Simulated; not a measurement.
# Rb: one candidate structure, part 3 of 3

Where does Rb go from the start given, black phosphorus type (Cmce, No. 64)?

DFT r2SCAN, scalar-relativistic, plane waves, PAW.

### 4 The relaxation

input.yaml reads:

```yaml
crystal:
  lattice:
    - [2.7530442382, -8.6990223987, 0.0]
    - [2.7530442382, 8.6990223987, 0.0]
    - [0.0, 0.0, 8.3278458563]
  atoms:
    - { symbol: Rb, position: [0.1336321385, 0.8663678615, 0.0026185337] }
    - { symbol: Rb, position: [0.6336321385, 0.3663678615, 0.4973814663] }
    - { symbol: Rb, position: [0.8663678615, 0.1336321385, 0.9973814663] }
    - { symbol: Rb, position: [0.3663678615, 0.6336321385, 0.5026185337] }
basis:
  ecutwfc: 500
kpoints:
  mp_grid: { grid: [10, 10, 6] }
hamiltonian:
  xc: r2scan
scf:
  occupations: { method: gaussian, width: 0.1 }
output:
  forces: true
  stress: true
  eigenvalues: true
relax:
  adjacent_minimum: "off"
  f_tol: 0.01
  max_steps: 80
  cell: { stress_tol: 0.05 }
```

The program printed:

```text
Warning: RAYON_NUM_THREADS=1 ignored (pool sized by the plan → 1); use --threads N
Engine: dft, x86_64-unknown-linux-gnu
Pseudopotentials: kind: paw
Pseudopotential: Rb, paw, valence charge 9, recommended cutoff 500 eV (meta_gga), Rb.paw
Functional definition: r2SCAN
  parameter k0 = 0.174
  parameter k1 = 0.065
  parameter a1 = 4.9479
  exchange = r2scan_x(k0 = k0, k1 = k1, a1 = a1)
  correlation = r2scan_c
Crystal: 4 atoms, lattice volume = 398.884 Å³
Basis set: ecut = 500 eV, 10143 PW (Γ), exchange–correlation on 288×288×256 points (64 copies of the dense FFT grid, shifted against one another)
Bands: 22, of which v1, the nominal top of the filled ones, is band 18 counted from 1 (17 counted from 0)
Symmetry: 8 space group operations
Space group: Cmce (ITA 64), of the structure as read, at distance tolerance 7.4e-5 Å
k-points: 124 of 600
Non-local potential: Rb, projectors of the file, l = 0: 3, l = 1: 2, l = 2: 2
PAW form: soft (Blöchl's): semilocal exchange-correlation on the pseudo side does not see the compensation charge
PAW frozen core: Rb, regenerated for the run's functional (the file was generated under x = pbe(κ = 0.804, μ = 0.2195149727645171), c = pbe(β = 0.06672455060314922))
PAW one-centre angular grid: Rb, 302 points (default); XC on 160 Gauss nodes
Initial density: superposition of atomic densities (neutral atoms: chi_scale 0, normalization atom), corrected by the library's trained network
Initial wavefunctions: pseudopotential atomic-orbital guess
Functional: x = r2scan, c = r2scan; τ floored in thin density (d = 2e-4 eV/Å³)
SCF iter   1: F=—  HF=-13111.818660 eV  |F-HF|=—  |Δ(HF+E_count)|=         —  Δρ=2.28e-3  dr2=2.63e-2  dr2_τ=2.15e-3  ethr=1.77e-3  ⟨swp⟩=7.6  Hψ=12941  notcnv=0
preconditioner: auto → Kerker (q_TF=auto, 1.827 Å⁻¹)  [metal: Δε(μ)=0.021 eV  Ē_g=1.654 eV  σ=0.100 eV  W_gap=0.12  n_scr=44 (ndim 8)  ℏωp=3.7 eV  f_vac=0.000  D(μ)=3.30/eV (n_scr^D=12)]
SCF iter   2: F=—  HF=-13111.850005 eV  |F-HF|=—  |Δ(HF+E_count)|=   3.13e-2  Δρ=1.59e-3  dr2=2.56e-2  dr2_τ=3.06e-4  ethr=7.32e-5  ⟨swp⟩=2.5  Hψ=6062  notcnv=0  defer=3
SCF iter   3: F=—  HF=-13111.855796 eV  |F-HF|=—  |Δ(HF+E_count)|=   5.79e-3  Δρ=7.28e-4  dr2=1.21e-2  dr2_τ=7.76e-5  ethr=7.12e-5  ⟨swp⟩=1.3  Hψ=2767  notcnv=0  defer=3
SCF iter   4: F=—  HF=-13111.857057 eV  |F-HF|=—  |Δ(HF+E_count)|=   1.26e-3  Δρ=3.20e-4  dr2=2.99e-3  dr2_τ=9.43e-5  ethr=3.35e-5  ⟨swp⟩=2.0  Hψ=2990  notcnv=0  defer=3
SCF iter   5: F=—  HF=-13111.856679 eV  |F-HF|=—  |Δ(HF+E_count)|=   3.78e-4  Δρ=7.45e-5  dr2=1.04e-4  dr2_τ=5.56e-6  ethr=8.30e-6  ⟨swp⟩=2.0  Hψ=2995  notcnv=0  defer=3
SCF iter   6: F=—  HF=-13111.856675 eV  |F-HF|=—  |Δ(HF+E_count)|=   4.15e-6  Δρ=3.80e-5  dr2=2.41e-5  dr2_τ=7.11e-7  ethr=2.90e-7  ⟨swp⟩=2.4  Hψ=3763  notcnv=0  defer=3
SCF iter   7: F=—  HF=-13111.856772 eV  |F-HF|=—  |Δ(HF+E_count)|=   9.69e-5  Δρ=2.01e-5  dr2=1.02e-5  dr2_τ=3.10e-7  ethr=6.70e-8  ⟨swp⟩=1.6  Hψ=2838  notcnv=0  defer=3
SCF iter   8: F=—  HF=-13111.856771 eV  |F-HF|=—  |Δ(HF+E_count)|=   1.37e-6  Δρ=8.38e-6  dr2=2.13e-6  dr2_τ=4.70e-8  ethr=2.84e-8  ⟨swp⟩=1.4  Hψ=2794  notcnv=0  defer=3
SCF iter   9: F=-13111.856770 eV  HF=-13111.856770 eV  |F-HF|=1.96e-9  |Δ(HF+E_count)|=   4.54e-7  Δρ=1.52e-6  dr2=1.20e-8  dr2_τ=1.32e-9  ethr=2.78e-10  ⟨swp⟩=6.0  Hψ=14952  notcnv=0
SCF 1 converged in 9 iterations: F = -13111.856770 eV  dr2 = 1.20e-8
relax step   1: F+E_penalty+E_count = -13111.85677016 eV  Δ(F+E_penalty+E_count) = +0.000e0 eV  max|allowed force component| = 1.801e-2 eV/Å  Δτ_max = 0.0000 Å  P = -0.067 GPa  Ω = 398.884 Å³  (9 SCF iters, dr2 threshold 1.00e-7 eV, accepted)
Crystal: 4 atoms, lattice volume = 397.648 Å³
Basis set: ecut = 500 eV, 10103 PW (Γ), exchange–correlation on 288×288×256 points (64 copies of the dense FFT grid, shifted against one another)
Initial density: handed on by an earlier stage of this run
Initial wavefunctions: those handed on with the density
iter 1 solved again at ethr=6.91e-7 eV; its pass at ethr=3.10e-3 eV (dr2=2.49e-4 eV) is discarded
SCF iter   1: F=—  HF=-13111.856049 eV  |F-HF|=—  |Δ(HF+E_count)|=         —  Δρ=6.39e-5  dr2=5.44e-5  dr2_τ=1.88e-3  ethr=6.91e-7  ⟨swp⟩=3.0  Hψ=17329  notcnv=0
preconditioner: auto → Kerker (q_TF=auto, 1.828 Å⁻¹)  [metal: Δε(μ)=0.025 eV  Ē_g=1.659 eV  σ=0.100 eV  W_gap=0.14  n_scr=44 (ndim 8)  ℏωp=3.7 eV  f_vac=0.000  D(μ)=3.28/eV (n_scr^D=12)]
SCF iter   2: F=—  HF=-13111.859079 eV  |F-HF|=—  |Δ(HF+E_count)|=   3.03e-3  Δρ=3.75e-5  dr2=1.16e-5  dr2_τ=4.99e-7  ethr=1.51e-7  ⟨swp⟩=3.0  Hψ=5278  notcnv=0
SCF iter   3: F=—  HF=-13111.859097 eV  |F-HF|=—  |Δ(HF+E_count)|=   1.82e-5  Δρ=2.60e-5  dr2=1.05e-5  dr2_τ=9.80e-8  ethr=3.23e-8  ⟨swp⟩=3.0  Hψ=5077  notcnv=0
SCF iter   4: F=—  HF=-13111.859097 eV  |F-HF|=—  |Δ(HF+E_count)|=   2.23e-7  Δρ=5.77e-6  dr2=9.46e-7  dr2_τ=7.78e-9  ethr=2.93e-8  ⟨swp⟩=2.0  Hψ=3209  notcnv=0
SCF iter   5: F=—  HF=-13111.859097 eV  |F-HF|=—  |Δ(HF+E_count)|=   2.34e-7  Δρ=2.97e-6  dr2=1.07e-7  dr2_τ=2.55e-9  ethr=2.63e-9  ⟨swp⟩=2.9  Hψ=4582  notcnv=0
SCF iter   6: F=-13111.859097 eV  HF=-13111.859097 eV  |F-HF|=1.22e-9  |Δ(HF+E_count)|=   1.53e-8  Δρ=8.87e-7  dr2=7.34e-9  dr2_τ=1.54e-10  ethr=2.28e-10  ⟨swp⟩=6.2  Hψ=11119  notcnv=0
SCF 2 converged in 6 iterations: F = -13111.859097 eV  dr2 = 7.34e-9
relax step   2: F+E_penalty+E_count = -13111.85909674 eV  Δ(F+E_penalty+E_count) = -2.327e-3 eV  max|allowed force component| = 1.613e-2 eV/Å  Δτ_max = 0.0055 Å  P = -0.062 GPa  Ω = 397.648 Å³  energy of the carried Pulay correction = +6.297e-5 eV  (6 SCF iters, dr2 threshold 8.22e-8 eV, accepted)
Crystal: 4 atoms, lattice volume = 395.410 Å³
Basis set: ecut = 500 eV, 10027 PW (Γ), exchange–correlation on 288×288×256 points (64 copies of the dense FFT grid, shifted against one another)
iter 1 solved again at ethr=2.33e-6 eV; its pass at ethr=3.10e-3 eV (dr2=8.38e-4 eV) is discarded
SCF iter   1: F=—  HF=-13111.796786 eV  |F-HF|=—  |Δ(HF+E_count)|=         —  Δρ=3.61e-4  dr2=7.44e-4  dr2_τ=3.55e-2  ethr=2.33e-6  ⟨swp⟩=3.1  Hψ=21206  notcnv=0
preconditioner: auto → Kerker (q_TF=auto, 1.830 Å⁻¹)  [metal: Δε(μ)=0.012 eV  Ē_g=1.661 eV  σ=0.100 eV  W_gap=0.07  n_scr=44 (ndim 8)  ℏωp=3.7 eV  f_vac=0.000  D(μ)=3.39/eV (n_scr^D=12)]
SCF iter   2: F=—  HF=-13111.865524 eV  |F-HF|=—  |Δ(HF+E_count)|=   6.87e-2  Δρ=2.01e-4  dr2=2.00e-4  dr2_τ=2.26e-5  ethr=2.07e-6  ⟨swp⟩=4.1  Hψ=7476  notcnv=0
SCF iter   3: F=—  HF=-13111.866208 eV  |F-HF|=—  |Δ(HF+E_count)|=   6.84e-4  Δρ=1.22e-4  dr2=1.28e-4  dr2_τ=1.47e-6  ethr=5.54e-7  ⟨swp⟩=2.2  Hψ=4908  notcnv=0
SCF iter   4: F=—  HF=-13111.866293 eV  |F-HF|=—  |Δ(HF+E_count)|=   8.50e-5  Δρ=5.21e-5  dr2=4.36e-5  dr2_τ=2.07e-7  ethr=3.56e-7  ⟨swp⟩=2.5  Hψ=4300  notcnv=0
SCF iter   5: F=—  HF=-13111.866418 eV  |F-HF|=—  |Δ(HF+E_count)|=   1.25e-4  Δρ=3.42e-5  dr2=6.83e-6  dr2_τ=4.52e-7  ethr=1.21e-7  ⟨swp⟩=2.5  Hψ=4445  notcnv=0
SCF iter   6: F=—  HF=-13111.866421 eV  |F-HF|=—  |Δ(HF+E_count)|=   3.03e-6  Δρ=1.25e-5  dr2=1.22e-6  dr2_τ=5.32e-8  ethr=1.90e-8  ⟨swp⟩=2.7  Hψ=4798  notcnv=0
SCF iter   7: F=—  HF=-13111.866422 eV  |F-HF|=—  |Δ(HF+E_count)|=   1.06e-6  Δρ=5.61e-6  dr2=3.23e-7  dr2_τ=9.26e-9  ethr=3.39e-9  ⟨swp⟩=2.7  Hψ=4783  notcnv=0
SCF iter   8: F=—  HF=-13111.866422 eV  |F-HF|=—  |Δ(HF+E_count)|=   2.71e-7  Δρ=3.06e-6  dr2=8.15e-8  dr2_τ=2.55e-9  ethr=8.97e-10  ⟨swp⟩=2.8  Hψ=4990  notcnv=0
SCF iter   9: F=-13111.866423 eV  HF=-13111.866423 eV  |F-HF|=1.92e-8  |Δ(HF+E_count)|=   7.80e-8  Δρ=1.98e-6  dr2=2.58e-8  dr2_τ=1.45e-9  ethr=2.03e-10  ⟨swp⟩=6.0  Hψ=11017  notcnv=0
SCF 3 converged in 9 iterations: F = -13111.866423 eV  dr2 = 2.58e-8
relax step   3: F+E_penalty+E_count = -13111.86642258 eV  Δ(F+E_penalty+E_count) = -7.326e-3 eV  max|allowed force component| = 2.986e-2 eV/Å  Δτ_max = 0.0165 Å  P = -0.044 GPa  Ω = 395.410 Å³  energy of the carried Pulay correction = +1.775e-4 eV  (9 SCF iters, dr2 threshold 7.30e-8 eV, accepted)
[... 16 lines left out ...]
relax step   4: F+E_penalty+E_count = -13111.87194330 eV  Δ(F+E_penalty+E_count) = -5.521e-3 eV  max|allowed force component| = 1.065e-2 eV/Å  Δτ_max = 0.0337 Å  P = -0.028 GPa  Ω = 390.774 Å³  energy of the carried Pulay correction = +4.168e-4 eV  (11 SCF iters, dr2 threshold 5.57e-8 eV, accepted)
[... 16 lines left out ...]
relax step   5: F+E_penalty+E_count = -13111.87349458 eV  Δ(F+E_penalty+E_count) = -1.551e-3 eV  max|allowed force component| = 4.138e-3 eV/Å  Δτ_max = 0.0248 Å  P = -0.002 GPa  Ω = 385.508 Å³  energy of the carried Pulay correction = +6.921e-4 eV  (11 SCF iters, dr2 threshold 7.82e-9 eV, accepted)
Initial wavefunctions: pseudopotential atomic-orbital guess (no wavefunctions were taken with the density)
iter 1 solved again at ethr=1.10e-6 eV; its pass at ethr=3.10e-3 eV (dr2=3.97e-4 eV) is discarded
SCF iter   1: F=—  HF=-13111.872688 eV  |F-HF|=—  |Δ(HF+E_count)|=         —  Δρ=5.27e-5  dr2=1.00e-6  dr2_τ=9.25e-6  ethr=1.10e-6  ⟨swp⟩=3.3  Hψ=21868  notcnv=0
eigensolver tolerance schedule: the retry pair's looser diagonalisation over-reported the residual by 395.66 of it (diagonalisation noise at 0.16 of the residual, at the tolerance the schedule requests for it); recorded, not acted on — ethr = c·dr2/N_el stays at c = 1.0e-1
preconditioner: auto → Kerker (q_TF=auto, 1.838 Å⁻¹)  [metal: Δε(μ)=0.010 eV  Ē_g=1.672 eV  σ=0.100 eV  W_gap=0.06  n_scr=44 (ndim 8)  ℏωp=3.8 eV  f_vac=0.000  D(μ)=3.25/eV (n_scr^D=8)]
SCF iter   2: F=—  HF=-13111.872786 eV  |F-HF|=—  |Δ(HF+E_count)|=   9.87e-5  Δρ=2.72e-5  dr2=3.11e-7  dr2_τ=5.11e-7  ethr=2.78e-9  ⟨swp⟩=3.0  Hψ=5370  notcnv=0
SCF iter   3: F=—  HF=-13111.872789 eV  |F-HF|=—  |Δ(HF+E_count)|=   2.52e-6  Δρ=3.07e-6  dr2=5.16e-8  dr2_τ=4.75e-9  ethr=8.64e-10  ⟨swp⟩=2.1  Hψ=5034  notcnv=0
SCF iter   4: F=—  HF=-13111.872789 eV  |F-HF|=—  |Δ(HF+E_count)|=   1.10e-8  Δρ=9.53e-7  dr2=7.28e-9  dr2_τ=1.02e-9  ethr=1.43e-10  ⟨swp⟩=2.1  Hψ=4480  notcnv=0
SCF iter   5: F=—  HF=-13111.872789 eV  |F-HF|=—  |Δ(HF+E_count)|=   8.14e-9  Δρ=6.41e-7  dr2=2.76e-9  dr2_τ=1.75e-10  ethr=2.02e-11  ⟨swp⟩=2.4  Hψ=4204  notcnv=0
SCF iter   6: F=-13111.872789 eV  HF=-13111.872789 eV  |F-HF|=2.36e-11  |Δ(HF+E_count)|=   9.33e-9  Δρ=8.27e-8  dr2=2.96e-11  dr2_τ=1.78e-12  ethr=1.00e-12  ⟨swp⟩=5.1  Hψ=15356  notcnv=0
SCF 6 converged in 6 iterations: F = -13111.872789 eV  dr2 = 2.96e-11
relax step   6: F+E_penalty+E_count = -13111.87278878 eV  Δ(F+E_penalty+E_count) = +7.058e-4 eV  max|allowed force component| = 4.172e-3 eV/Å  Δτ_max = 0.0000 Å  P = -0.002 GPa  Ω = 385.508 Å³  stress off target by 5.29e-3 GPa  SCF on the basis re-selected at this cell (its energy is not comparable with the rows above)  (6 SCF iters)
basis re-selected at this cell: Δ(F+E_penalty+E_count) = +7.058e-4 eV, ΔP = -0.000 GPa vs the last step (what re-selecting the basis moved, of the pressure what is left beyond the Pulay correction that the steps carried, after the strain that the cell walked since its last selection, with what the two solves' SCF thresholds leave and, on support functions, any second-order correction that the steps lacked; it is no measure of the basis error at this ecutwfc). This SCF's stress stands 5.29e-3 GPa from its target on what of the cell is left free (relax.cell.stress_tol is 5.00e-2 GPa) and its largest allowed force component is 4.17e-3 eV/Å (relax.f_tol is 1.00e-2 eV/Å): within both
SCF converged after 6 iterations
Free energy (F): -13111.872789 eV
Harris-Foulkes:  -13111.872789 eV  (|F-HF|=2.36e-11)
Internal energy: -13111.856545 eV  (E = F + TS)
E sigma→0 (E₀):  -13111.864667 eV
Entropy (-TS):   -0.016244 eV (-4.061 meV/atom)
Fermi energy:    1.780470 eV
--- Per-component energies (eV) ---
  E_band       = -509.657553
  E_kinetic    = 764.887589
  E_local      = -2897.295736  (includes V_loc(G=0)·N_el)
  E_nonlocal   = 689.945887
  E_hartree    = 822.236578
  E_xc         = -491.916466
  E_vxc        = -594.768489  (∫ρ·V_xc dr)
  E_paw        = -10539.267476  (= ΣΔE_a)
  E_vpaw       = -150.061683  (= ΣTr[D̂ρ^β])
  E_aug_tail   = -0.000002  (compensation charges beyond the density's cutoff)
  E_vtau       = 33.161797  (kinetic-family band-sum trace: ∫τ·v_τ [+ j·A + Jᵃ·Aᵃ] dr)
  E_ewald      = -1459.859210
  E_core_change = -0.587710  (= ΣΔE_core)
  E_smearing   = -0.016244  (= −TS)
  E_closure    = -0.000000  (closes the sum)
  Σ components = -13111.872789   (vs F -13111.872789, Δ=0.00e0)
--- Forces (eV/Å), atoms counted from 1 ---
  atom   1  Rb     0.00000000    -0.00417189     0.00049785
  atom   2  Rb     0.00000000    -0.00417189    -0.00049785
  atom   3  Rb     0.00000000     0.00417189    -0.00049785
  atom   4  Rb     0.00000000     0.00417189     0.00049785
  max |Σ_I F_I| component: 1.73e-18 eV/Å
--- Stress (GPa, compression-positive) ---
       -0.005287       0.000000       0.000000
        0.000000       0.000343       0.000000
        0.000000       0.000000      -0.001140
  P = ⅓ Tr σ = -0.0020 GPa (-0.020 kbar)
--- Band table (eV; the first three rows and the last of 124) ---
  k-point 0: bands = ["-28.4210", "-28.4173", "-28.4168", "-28.4133", "-12.0018", "-11.9856", "-11.9829", "-11.9668", "-11.9257", "-11.9196", "-11.9014", "-11.8962", "-11.8958", "-11.8951", "-11.8886", "-11.8880", "-0.2456", "1.8961", "2.0401", "2.1235", "2.3088", "2.8894"]
  k-point 1: bands = ["-28.4208", "-28.4176", "-28.4166", "-28.4136", "-12.0005", "-11.9843", "-11.9796", "-11.9616", "-11.9240", "-11.9180", "-11.9030", "-11.9023", "-11.8974", "-11.8951", "-11.8934", "-11.8885", "-0.1672", "1.5091", "1.9815", "2.1543", "2.7788", "2.8844"]
  k-point 2: bands = ["-28.4201", "-28.4183", "-28.4159", "-28.4142", "-11.9971", "-11.9877", "-11.9635", "-11.9475", "-11.9196", "-11.9189", "-11.9137", "-11.9085", "-11.9075", "-11.9018", "-11.8932", "-11.8897", "0.0638", "0.9266", "2.2293", "2.2462", "2.5922", "3.0563"]
  k-point 123: bands = ["-28.4174", "-28.4174", "-28.4168", "-28.4168", "-11.9522", "-11.9522", "-11.9377", "-11.9377", "-11.9343", "-11.9343", "-11.9301", "-11.9301", "-11.9195", "-11.9195", "-11.9018", "-11.9018", "0.9566", "0.9566", "1.0697", "1.0697", "3.9700", "3.9700"]
--- Relaxed structure (5 steps of the walk, 5 accepted, 1 SCFs on fresh bases) ---
  F+E_penalty+E_count = -13111.87278878 eV   max|allowed force component| = 4.172e-3 eV/Å   (the final SCF, on the basis selected at the relaxed cell)
  cell:  # Å, volume = 385.5085 Å³
    - [2.60146853270238, -8.80864548649326, 0.0]
    - [2.60146853270238, 8.80864548649326, 0.0]
    - [0.0, 0.0, 8.411553639414912]
  atoms:
    - { symbol: Rb, position: [0.13024243174520456, 0.8697575682547957, -8.121617780766729e-5] }
    - { symbol: Rb, position: [0.6302424317452044, 0.3697575682547958, 0.5000812161778077] }
    - { symbol: Rb, position: [0.8697575682547957, 0.13024243174520456, 1.0000812161778079] }
    - { symbol: Rb, position: [0.3697575682547958, 0.6302424317452044, 0.4999187838221923] }
```

Run time: 16 min. Hardware: 1 thread of an x86-64 CPU, shared host; peak memory 2.5 GiB.

Relaxation path:

```
step  E - E(step 1) (eV/cell)  largest force component (eV/Å)  pressure (GPa)  volume (Å³)
   1                   0.0000                          0.0180           -0.07       398.88
   2                  -0.0023                          0.0161           -0.06       397.65
   3                  -0.0097                          0.0299           -0.04       395.41
   4                  -0.0152                          0.0106           -0.03       390.77
   5                  -0.0167                          0.0041            0.00       385.51
   6                  -0.0160                          0.0042            0.00       385.51
```

Step 1 is the start. Step 6 repeats the geometry before it on a plane-wave basis chosen anew for that cell, so its energy need not be comparable with the rows above.

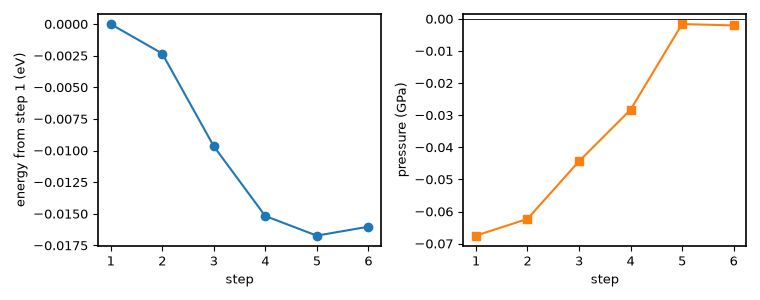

Energy and pressure along the relaxation.

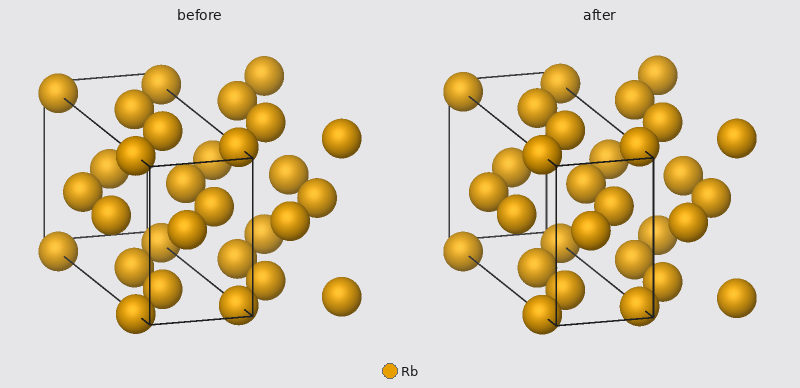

The structure before (left) and after (right) the relaxation, drawn at the same scale.

Lengths and angles in the start's conventional setting:

|  | before | after | change |
| --- | --- | --- | --- |
| a (Å) | 5.506 | 5.203 | -5.5 % |
| b (Å) | 17.398 | 17.617 | +1.3 % |
| c (Å) | 8.328 | 8.412 | +1.0 % |
| volume (Å³/atom) | 99.72 | 96.38 | -3.4 % |
| shortest distance (Å) | 4.650 | 4.589 | -1.3 % |
| space group (0.01 Å) | Cmce | Fmmm | changed |

The run keeps the 8 symmetry operations of the start, so it could not have lowered the symmetry.

### 5 Results

The summary covers parts 1 to 3. Changes of volume or cell count from the first structure of part 1.

| quantity | value |
| --- | --- |
| cell (conventional) | a = 5.203 Å, b = 8.412 Å, c = 17.617 Å, α = 90.00°, β = 90.00°, γ = 90.00° |
| space group | Fmmm (No. 69) |
| volume | 96.38 Å³/atom |
| gap on the mesh | none (metal) |

What this shows: The structure ended in another space group than at the start: Cmce to Fmmm.
